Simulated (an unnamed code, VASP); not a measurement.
# Te2W (2H-WTe2 monolayer): VASP beside the unnamed code, part 2 of 3

Aim: how closely do two programs agree when they are given the same cell, functional and k mesh?

VASP 6.6.1 and the unnamed code.

So far: Starting point; the unnamed code: band structure, PBE with D3(BJ).

## (3) VASP: band structure, PBE with D3(BJ)

Level of this step: PBE with D3(BJ), no spin polarisation; plane waves and PAW (W, Te) (VASP).

The same cell, functional, mesh and smearing now go to VASP, with its own data sets and cutoff.

Lines of VASP's logs that name or quote its potential files are left out.

Contents of INCAR:

```
SYSTEM = Te2W
PREC = Normal
ENCUT = 350
EDIFF = 1E-06
NELM = 120
ISMEAR = 0
SIGMA = 0.03
LREAL = .FALSE.
ALGO = Fast
GGA = PE
IVDW = 12
NBANDS = 15
LASPH = .TRUE.
LORBIT = 11
LWAVE = .FALSE.
LCHARG = .TRUE.
IDIPOL = 3
LDIPOL = .TRUE.
DIPOL = 0.5 0.5 0.5
LVHAR = .TRUE.
LVACPOTAV = .TRUE.
NEDOS = 1500
LELF = .TRUE.
```

Contents of POSCAR:

```
Te2W
1.0
    3.5010827409      0.0000000000      0.0000000000
   -1.7505413705      3.0320265944      0.0000000000
    0.0000000000      0.0000000000     22.0000000000
W Te
1 2
Direct
    0.3333333333      0.6666666667      0.5000000000
    0.6666666667      0.3333333333      0.4171321142
    0.6666666667      0.3333333333      0.5828678858
```

Contents of KPOINTS:

```
Automatic mesh
0
Gamma
12 12 1
0 0 0
```

Contents of KPOINTS_OPT:

```
Line mode
14
Line-mode
Reciprocal
  0.00000000   0.00000000   0.00000000 GAMMA
  0.50000000   0.00000000   0.00000000 M

  0.50000000   0.00000000   0.00000000 M
  0.33333333   0.33333333   0.00000000 K

  0.33333333   0.33333333   0.00000000 K
  0.00000000   0.00000000   0.00000000 GAMMA
```

The projector-augmented-wave data sets are W and Te (PBE family, release 64).

Run with:

```sh
> mpirun -np 4 vasp_std
```

Numbers of over 12 decimals in the logs are rounded to 6 here.

Log:

```text
[banner, memory and clock lines left out]
running    4 mpi-ranks, on    1 nodes
 distrk:  each k-point on    4 cores,    1 groups
 distr:  one band on    1 cores,    4 groups

 POSCAR found type information on POSCAR W Te
 POSCAR found :  2 types and       3 ions
 LDA part: xc-table for (Slater+PW92), standard interpolation
|                                                                             |
|           W    W    AA    RRRRR   N    N  II  N    N   GGGG   !!!           |
|           W    W   A  A   R    R  NN   N  II  NN   N  G    G  !!!           |
|           W    W  A    A  R    R  N N  N  II  N N  N  G       !!!           |
|           W WW W  AAAAAA  RRRRR   N  N N  II  N  N N  G  GGG   !            |
|           WW  WW  A    A  R   R   N   NN  II  N   NN  G    G                |
|           W    W  A    A  R    R  N    N  II  N    N   GGGG   !!!           |
|                                                                             |
|     The number of bands has been changed from the values supplied in        |
|     The orbitals not found in the WAVECAR file will be initialized with     |
|     random numbers, which is usually adequate. For correlated               |
|     calculations, however, you should redo the groundstate calculation.     |
|     I found NBANDS = 15. Now, NBANDS = 16.                                  |
|                                                                             |

 POSCAR, INCAR and KPOINTS ok, starting setup
 FFT: planning ... GRIDC
 FFT: planning ... GRID_SOFT
 FFT: planning ... GRID
 WAVECAR not read
 entering main loop
       N       E                     dE             d eps       ncg     rms          rms(c)
DAV:   1     0.895829535283E+02    0.89583E+02   -0.46319E+03   608   0.591E+02
DAV:   2    -0.109680429284E+02   -0.10055E+03   -0.93111E+02   920   0.128E+02
DAV:   3    -0.199681679941E+02   -0.90001E+01   -0.88764E+01   872   0.451E+01
DAV:   4    -0.201950286846E+02   -0.22686E+00   -0.22661E+00   840   0.903E+00
DAV:   5    -0.201993816941E+02   -0.43530E-02   -0.43529E-02   992   0.113E+00    0.199E+01
RMM:   6    -0.196593040921E+02    0.54008E+00   -0.11164E+00   660   0.528E+00    0.859E+00
RMM:   7    -0.195016832565E+02    0.15762E+00   -0.54255E-01   688   0.364E+00    0.425E+00
RMM:   8    -0.194650985013E+02    0.36585E-01   -0.22606E-01   704   0.267E+00    0.577E-01
RMM:   9    -0.194628146719E+02    0.22838E-02   -0.29474E-02   724   0.148E+00    0.985E-01
RMM:  10    -0.194634487594E+02   -0.63409E-03   -0.61847E-03   795   0.390E-01    0.880E-01
RMM:  11    -0.194631585346E+02    0.29022E-03   -0.18011E-03   775   0.219E-01    0.713E-01
RMM:  12    -0.194641532197E+02   -0.99469E-03   -0.40000E-03   718   0.340E-01    0.143E+00
RMM:  13    -0.194763367040E+02   -0.12183E-01   -0.16636E-02   903   0.597E-01    0.308E+00
RMM:  14    -0.194774891709E+02   -0.11525E-02   -0.55854E-04   781   0.144E-01    0.319E+00
[...]
RMM:  23    -0.194631970656E+02   -0.63072E-04   -0.99327E-05   799   0.487E-02    0.734E-02
RMM:  24    -0.194632703741E+02   -0.73308E-04   -0.70570E-05   775   0.393E-02    0.151E-02
RMM:  25    -0.194632989236E+02   -0.28549E-04   -0.72215E-06   742   0.179E-02    0.874E-03
RMM:  26    -0.194633179490E+02   -0.19025E-04   -0.18547E-06   604   0.643E-03    0.506E-03
RMM:  27    -0.194633266623E+02   -0.87133E-05   -0.74296E-07   576   0.446E-03    0.127E-02
RMM:  28    -0.194633293977E+02   -0.27353E-05   -0.29041E-07   519   0.297E-03    0.808E-03
RMM:  29    -0.194633305333E+02   -0.11357E-05   -0.28101E-07   526   0.245E-03    0.303E-03
RMM:  30    -0.194633306103E+02   -0.76982E-07   -0.88049E-08   374   0.164E-03
|                                                                             |
|           W    W    AA    RRRRR   N    N  II  N    N   GGGG   !!!           |
|           W    W   A  A   R    R  NN   N  II  NN   N  G    G  !!!           |
|           W    W  A    A  R    R  N N  N  II  N N  N  G       !!!           |
|           W WW W  AAAAAA  RRRRR   N  N N  II  N  N N  G  GGG   !            |
|           WW  WW  A    A  R   R   N   NN  II  N   NN  G    G                |
|           W    W  A    A  R    R  N    N  II  N    N   GGGG   !!!           |
|                                                                             |
|     Did not find any points to average over, which means that no vacuum     |
|     field-free region was found. Please increase the size of  your cell     |
|     in the dimension of the dipole correction to obtain accurate            |
|     workfunction values.                                                    |
|                                                                             |

   1 F= -.20636752E+02 E0= -.20636752E+02  d E =-.189827E-12
 Start KPOINTS_OPT (optional k-point list driver)
k-point batch [1-19\42]
       N       E                     dE             ncg
DAV:   1     0.183326501083E+03   -0.54818E+04      608
DAV:   2    -0.166263667513E+04   -0.18460E+04      944
DAV:   3    -0.184444847035E+04   -0.18181E+03      864
DAV:   4    -0.184903508964E+04   -0.45866E+01      776
DAV:   5    -0.184915530985E+04   -0.12022E+00      936
DAV:   6    -0.184915704062E+04   -0.17308E-02      816
DAV:   7    -0.184915709002E+04   -0.49397E-04      952
DAV:   8    -0.184915709083E+04   -0.81032E-06      648
[...]
k-point batch [39-42\42]
       N       E                     dE             ncg
DAV:   1     0.638831713211E+04   -0.76817E+02      128
DAV:   2     0.606245480260E+04   -0.32586E+03      168
DAV:   3     0.602065019755E+04   -0.41805E+02      184
DAV:   4     0.601931093743E+04   -0.13393E+01      176
DAV:   5     0.601928501372E+04   -0.25924E-01      176
DAV:   6     0.601928422737E+04   -0.78635E-03      176
DAV:   7     0.601928420177E+04   -0.25600E-04      184
DAV:   8     0.601928420093E+04   -0.84749E-06      176
```

Hardware: 4 MPI ranks of AMD EPYC 7R43 (Zen 3), shared host.

From OUTCAR (step 3):

```text
ion  position               nearest neighbor table
   1  0.333  0.667  0.500-   2 2.72   3 2.72   2 2.72   3 2.72   2 2.72   3 2.72
   2  0.667  0.333  0.417-   1 2.72   1 2.72   1 2.72   3 3.65
   3  0.667  0.333  0.583-   1 2.72   1 2.72   1 2.72   2 3.65

  LATTYP: Found a hexagonal cell.
 ALAT       =     3.5010827409
 C/A-ratio  =     6.2837703728

 Subroutine GETGRP returns: Found 12 space group operations
 (whereof 12 operations were pure point group operations)

The static configuration has the point symmetry D_3h.

 Found     19 irreducible k-points:

   k-points           NKPTS =     19   k-points in BZ     NKDIM =     19   number of bands    NBANDS=     16

   dimension x,y,z NGX =    16 NGY =   16 NGZ =  108
   dimension x,y,z NGXF=    32 NGYF=   32 NGZF=  216

   ENCUT  =  350.0 eV  25.72 Ry    5.07 a.u.   5.34  5.34 33.56*2*pi/ulx,y,z

   NELECT =      18.0000    total number of electrons

 k-points in reciprocal lattice and weights: Automatic mesh
   0.00000000  0.00000000  0.00000000       0.007
   0.08333333 -0.00000000  0.00000000       0.042
   0.16666667 -0.00000000  0.00000000       0.042
   0.25000000  0.00000000  0.00000000       0.042
   0.33333333 -0.00000000  0.00000000       0.042
   0.41666667 -0.00000000  0.00000000       0.042
   0.50000000  0.00000000  0.00000000       0.021
   0.08333333  0.08333333  0.00000000       0.042
   0.16666667  0.08333333  0.00000000       0.083
[...]
0.33333333  0.25000000  0.00000000       0.083
   0.33333333  0.33333333  0.00000000       0.014

 dipolmoment           0.000000      0.000000      0.000000 electrons x Angstroem

 average (electrostatic) potential at core
       1 -46.4540       2 -95.1097       3 -95.1097

 E-fermi :  -0.7233

 k-point     1 :       0.0000    0.0000    0.0000
  band No.  band energies     occupation
    ...
      5      -2.6195      2.00000
      6      -2.6195      2.00000
      7      -1.6948      2.00000
      8      -1.6948      2.00000
      9      -1.5134      2.00000
     10       2.3740      0.00000
     11       2.3740      0.00000
     12       2.6403      0.00000
     13       2.6403      0.00000
     14       3.0358      0.00000
    ...

 k-point     2 :       0.0833   -0.0000    0.0000
  band No.  band energies     occupation
    ...
      5      -2.8899      2.00000
      6      -2.5315      2.00000
      7      -1.8449      2.00000
      8      -1.7074      2.00000
      9      -1.5127      2.00000
     10       1.9926      0.00000
     11       2.0060      0.00000
     12       2.4262      0.00000
     13       2.4871      0.00000
     14       3.2657      0.00000
    ...

 k-point     3 :       0.1667   -0.0000    0.0000
  band No.  band energies     occupation
    ...
      5      -3.4668      2.00000
      6      -2.2849      2.00000
      7      -2.2069      2.00000
      8      -1.9143      2.00000
      9      -1.5801      2.00000
     10       1.1438      0.00000
     11       1.5374      0.00000
     12       1.9475      0.00000
     13       2.7307      0.00000
     14       3.5803      0.00000
    ...

 Edisp (eV)   -1.17342

  Total       0.00092     0.00092    -0.08348    -0.00000     0.00000     0.00000
  in kB       0.00630     0.00630    -0.57274    -0.00000     0.00000     0.00000
  external pressure =       -0.19 kB  Pullay stress =        0.00 kB

  energy-cutoff  :      350.00
  volume of cell :      233.54
      direct lattice vectors                 reciprocal lattice vectors
     3.501082741  0.000000000  0.000000000     0.285625926  0.164906205  0.000000000
    -1.750541370  3.032026594  0.000000000     0.000000000  0.329812411  0.000000000
     0.000000000  0.000000000 22.000000000     0.000000000  0.000000000  0.045454545

 POSITION                                       TOTAL-FORCE (eV/Angst)
 -----------------------------------------------------------------------------------
     -0.00000      2.02135     11.00000        -0.000000      0.000000      0.000000
      1.75054      1.01068      9.17691         0.000000      0.000000      0.004424
      1.75054      1.01068     12.82309         0.000000     -0.000000     -0.004424
 -----------------------------------------------------------------------------------
    total drift:                               -0.000000      0.000000      0.000000

  FREE ENERGIE OF THE ION-ELECTRON SYSTEM (eV)
  ---------------------------------------------------
  free  energy   TOTEN  =       -20.6367515279 eV

  energy  without entropy=      -20.6367515279  energy(sigma->0) =      -20.63675153

 vacuum level on the upper side and lower side of the slab         3.794         3.794

 total charge
# of ion       s       p       d       tot
------------------------------------------
    1        0.512   0.527   4.174   5.213
    2        1.381   2.001   0.068   3.449
    3        1.381   2.001   0.068   3.449
--------------------------------------------------
tot          3.273   4.529   4.309  12.112

[... 3 further parts left out ...]
```

## (4) Comparison

Known differences besides the PAW data sets themselves: the data sets hold 46 valence electrons in the unnamed code (default PAW (the set named soft_2) files) and 18 in VASP; the cutoff is 420 eV in the unnamed code and 350 eV in VASP (PREC = Normal). Total energies have different zeros and are not compared.

Compared:

```
                     quantity  unnamed  VASP  difference
gap over the path points (eV)   1.220  1.208      +0.011
```

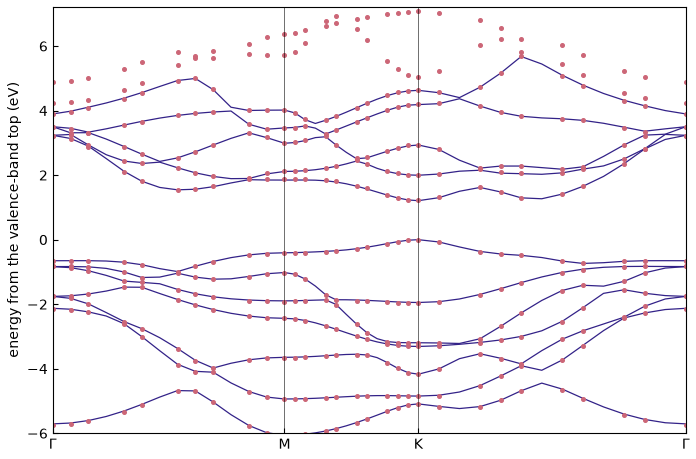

Bands from VASP (lines) and levels from the unnamed code (dots). Dots without a line are higher empty bands that the VASP plot leaves out.

Levels at points of the path, from each program's valence-band top (eV; 4 filled, then empty):

| k (reciprocal lattice) | unnamed code | VASP |
| --- | --- | --- |
| 0.000 0.000 0.000 | -1.76 -0.83 -0.83 -0.65 3.22 3.22 3.48 | -1.76 -0.83 -0.83 -0.65 3.23 3.23 3.50 |
| 0.038 0.000 0.000 | -1.74 -0.86 -0.83 -0.65 3.12 3.24 3.30 | -1.74 -0.87 -0.83 -0.65 3.14 3.26 3.31 |
| 0.077 0.000 0.000 | -1.68 -0.96 -0.84 -0.65 2.89 2.92 3.30 | -1.68 -0.96 -0.84 -0.65 2.90 2.94 3.32 |
| 0.154 0.000 0.000 | -1.47 -1.28 -1.01 -0.70 2.11 2.44 2.88 | -1.47 -1.28 -1.00 -0.70 2.12 2.44 2.89 |
| 0.192 0.000 0.000 | -1.48 -1.32 -1.19 -0.78 1.81 2.36 2.64 | -1.48 -1.32 -1.17 -0.78 1.81 2.36 2.65 |
| 0.269 0.000 0.000 | -1.85 -1.56 -1.04 -0.99 1.55 2.23 2.54 | -1.85 -1.54 -1.04 -0.99 1.54 2.23 2.54 |
| 0.308 0.000 0.000 | -2.02 -1.70 -1.16 -0.83 1.57 2.08 2.73 | -2.02 -1.68 -1.16 -0.82 1.56 2.07 2.72 |
| 0.346 0.000 0.000 | -2.17 -1.79 -1.23 -0.68 1.65 1.97 2.94 | -2.17 -1.77 -1.23 -0.68 1.64 1.96 2.93 |
| 0.423 0.000 0.000 | -2.37 -1.89 -1.15 -0.48 1.88 1.91 3.31 | -2.37 -1.87 -1.14 -0.47 1.86 1.90 3.31 |
| 0.462 0.000 0.000 | -2.42 -1.91 -1.06 -0.44 1.87 2.05 3.17 | -2.42 -1.89 -1.06 -0.42 1.85 2.04 3.16 |

At this near-relaxed geometry the largest component of a force difference is 69 meV/Å. Among the levels compared (up to four filled and three empty ones at each point), filled levels agree within 22 meV and empty ones within 24 meV.

## (5) Further runs

The difference is large enough to ask for its cause, so further runs change the set-up of one program at a time, as the table lists.

| run | r.m.s. force difference (meV/Å) |
| --- | --- |
| as above | 32 |
| unnamed code's larger PAW set (cutoff 880 eV) | 35 |
| norm-conserving potentials (cutoff 1120 eV) | 34 |

Wall times of the further runs, in the table's order: the unnamed code 18 s and the unnamed code 24 s, on 4 threads of Arm Neoverse V2, shared host.

## (6) the unnamed code: band structure, PBE with D3(BJ), spin-orbit coupling

Levels along a path test the potential and the projectors away from the mesh points.

Contents of input.yaml:

```yaml
crystal:
  lattice:
    - [3.5010827409, 0.0, 0.0]
    - [-1.7505413705, 3.0320265944, 0.0]
    - [0.0, 0.0, 22.0]
  atoms:
    - { symbol: W, position: [0.3333333333, 0.6666666667, 0.5] }
    - { symbol: Te, position: [0.6666666667, 0.3333333333, 0.4171321142] }
    - { symbol: Te, position: [0.6666666667, 0.3333333333, 0.5828678858] }
hamiltonian:
  xc: pbe
  pseudopotentials: { kind: paw_fr }
  dispersion: d3bj
magnetization:
  noncollinear: true
  spin_orbit: true
kpoints:
  mp_grid: { grid: [12, 12, 1] }
  band_path:
    path:
      - [0.0, 0.0, 0.0]
      - [0.03846, 0.0, 0.0]
      - [0.07692, 0.0, 0.0]
      - [0.15385, 0.0, 0.0]
      - [0.19231, 0.0, 0.0]
      - [0.26923, 0.0, 0.0]
      - [0.30769, 0.0, 0.0]
      - [0.34615, 0.0, 0.0]
      - [0.42308, 0.0, 0.0]
      - [0.46154, 0.0, 0.0]
      - [0.5, 0.0, 0.0]
      - [0.48718, 0.02564, 0.0]
      - [0.47436, 0.05128, 0.0]
      - [0.44872, 0.10256, 0.0]
      - [0.4359, 0.12821, 0.0]
      - [0.41026, 0.17949, 0.0]
      - [0.39744, 0.20513, 0.0]
      - [0.37179, 0.25641, 0.0]
      - [0.35897, 0.28205, 0.0]
      - [0.34615, 0.30769, 0.0]
      - [0.33333, 0.33333, 0.0]
      - [0.30769, 0.30769, 0.0]
      - [0.25641, 0.25641, 0.0]
      - [0.23077, 0.23077, 0.0]
      - [0.20513, 0.20513, 0.0]
      - [0.15385, 0.15385, 0.0]
      - [0.12821, 0.12821, 0.0]
      - [0.07692, 0.07692, 0.0]
      - [0.05128, 0.05128, 0.0]
      - [0.0, 0.0, 0.0]
    npoints: 1
scf:
  occupations: { method: gaussian, width: 0.03 }
  n_extra_bands: 14
efield:
  axis: 3
  dipole_correction: true
  ramp_width: 0.04
output:
  forces: true
  eigenvalues: true
```

Run with:

```sh
> dft run input.yaml --threads 4 --pin off --max-ram 9216MiB --backend cpu --events-out ev --progress --plain --runs-dir out
```

Log:

```text
[...]
non-collinear run that drives no moment, with spin-orbit: no starting moment large enough to seed its density (crystal.atoms[].spin), no starting occupations that ask for one, no magnetisation constraint and no magnetic field, so the semilocal B_xc is pinned to zero
Crystal: 3 atoms, lattice volume = 233.538 Å³
[...]
k-point 1: bands = [... 42 lower, 0.2789, 0.2789, 0.5131, 0.5132, 3.6751, 3.6751, 3.7832, 3.7832, ... 10 higher]
  k-point 2: bands = [... 42 lower, 0.0098, 0.0098, 0.3841, 0.3841, 2.9875, 2.9875, 3.3703, 3.3704, ... 10 higher]
  k-point 18: bands = [... 42 lower, -1.0532, -0.9736, 0.7717, 1.2468, 2.1432, 2.2099, 3.0263, 3.0483, ... 10 higher]
[key lines of the parts left out:]
SCF converged after 10 iterations
Magnetization: |M| = 0.0000 μB,  M = (+0.0000, +0.0000, +0.0000) μB
Free energy (F): -24376.107891 eV
Fermi energy:    1.695008 eV
Dipole field:    D = -0.000030 V/Å  (p = -0.000039 e·Å, saw-weighted, corrected)
Work function:   Φ+ = 3.9195 eV   Φ− = 3.9189 eV
```

Wall time 31 s (4 threads of Arm Neoverse V2, shared host); peak memory 1.5 GiB.

## (7) VASP: band structure, PBE with D3(BJ), spin-orbit coupling

The same cell, functional, mesh and smearing now go to VASP, with its own data sets and cutoff.

Contents of INCAR:

```
SYSTEM = Te2W
PREC = Normal
ENCUT = 350
EDIFF = 1E-06
NELM = 120
ISMEAR = 0
SIGMA = 0.03
LREAL = .FALSE.
ALGO = Fast
GGA = PE
IVDW = 12
LNONCOLLINEAR = .TRUE.
MAGMOM = 0 0 0 0 0 0 0 0 0
NBANDS = 30
GGA_COMPAT = .FALSE.
LASPH = .TRUE.
LSORBIT = .TRUE.
LMAXMIX = 4
LWAVE = .FALSE.
LCHARG = .FALSE.
KPAR = 4
IDIPOL = 3
LDIPOL = .TRUE.
DIPOL = 0.5 0.5 0.5
```

POSCAR is that of step 3.

KPOINTS is that of step 3.

KPOINTS_OPT is that of step 3.

Run with:

```sh
> mpirun -np 4 vasp_ncl
```

Log:

```text
[banner, memory and clock lines left out]
running    4 mpi-ranks, on    1 nodes
[...]
LDA part: xc-table for (Slater+PW92), standard interpolation
 POSCAR, INCAR and KPOINTS ok, starting setup
[...]
entering main loop
       N       E                     dE             d eps       ncg     rms          rms(c)
DAV:   1     0.957315667987E+02    0.95732E+02   -0.45878E+03  1892   0.634E+02
DAV:   2    -0.850508512145E+01   -0.10424E+03   -0.98180E+02  2784   0.143E+02
DAV:   3    -0.201217728281E+02   -0.11617E+02   -0.11439E+02  2544   0.524E+01
DAV:   4    -0.205401722792E+02   -0.41840E+00   -0.41632E+00  2674   0.120E+01
[...]
RMM:  23    -0.198308605479E+02   -0.24384E-05   -0.20246E-07  1622   0.196E-03    0.623E-04
RMM:  24    -0.198308616277E+02   -0.10798E-05   -0.71193E-08  1330   0.133E-03    0.449E-04
RMM:  25    -0.198308618026E+02   -0.17495E-06   -0.22444E-08   875   0.916E-04
   1 F= -.21004283E+02 E0= -.21004283E+02  d E =-.203551E-11  mag=     0.0000    -0.0000    -0.0000
 Start KPOINTS_OPT (optional k-point list driver)
k-point batch [1-31\42]
       N       E                     dE             ncg
DAV:   1     0.495043687841E+03   -0.11445E+05     1860
DAV:   2    -0.268239754959E+04   -0.31774E+04     2750
DAV:   3    -0.305901187255E+04   -0.37661E+03     2512
DAV:   4    -0.307365614197E+04   -0.14644E+02     2786
DAV:   5    -0.307386108085E+04   -0.20494E+00     2472
DAV:   6    -0.307386719008E+04   -0.61092E-02     2600
DAV:   7    -0.307386737971E+04   -0.18963E-03     2480
DAV:   8    -0.307386738789E+04   -0.81748E-05     2226
DAV:   9    -0.307386738830E+04   -0.41195E-06     1672
k-point batch [32-42\42]
       N       E                     dE             ncg
DAV:   1     0.105642721664E+05   -0.19709E+04      676
DAV:   2     0.954378274012E+04   -0.10205E+04      968
DAV:   3     0.939869430300E+04   -0.14509E+03      904
DAV:   4     0.939316194580E+04   -0.55324E+01      998
DAV:   5     0.939305031931E+04   -0.11163E+00      900
DAV:   6     0.939304649541E+04   -0.38239E-02      966
DAV:   7     0.939304638164E+04   -0.11378E-03      922
DAV:   8     0.939304637678E+04   -0.48575E-05      844
DAV:   9     0.939304637656E+04   -0.22255E-06      588
```

From OUTCAR (step 7):

```text
 Edisp (eV)   -1.17342

  Total       0.04279     0.04279    -0.00711    -0.00000     0.00000    -0.00000
  in kB       0.29355     0.29355    -0.04876    -0.00000     0.00000    -0.00000
  external pressure =        0.18 kB  Pullay stress =        0.00 kB

 POSITION                                       TOTAL-FORCE (eV/Angst)
 -----------------------------------------------------------------------------------
     -0.00000      2.02135     11.00000         0.000000      0.000000      0.000000
      1.75054      1.01068      9.17691        -0.000000     -0.000000     -0.017861
      1.75054      1.01068     12.82309        -0.000000      0.000000      0.017861
 -----------------------------------------------------------------------------------
    total drift:                                0.000000     -0.000000      0.000000

  FREE ENERGIE OF THE ION-ELECTRON SYSTEM (eV)
  ---------------------------------------------------
  free  energy   TOTEN  =       -21.0042827202 eV

  energy  without entropy=      -21.0042827202  energy(sigma->0) =      -21.00428272

[... 1 part as in an earlier step ...]

[... 2 further parts left out ...]
[key lines of the parts left out:]
E-fermi :  -0.4631
```

(Continued in part 3 of 3.)

[Lines on the potential files, build, host, timing and source positions are cut from VASP's logs without a mark.]

[Logs are printed without paths, hosts, clocks, repeated set-up lines and the standing remarks that a program may print on its own settings, such as how far it seeks lower states.]

[Hosts, paths, dates, database ids (printed as entryN), source tags and the programs' standing remarks are cut or masked in the printed files.]
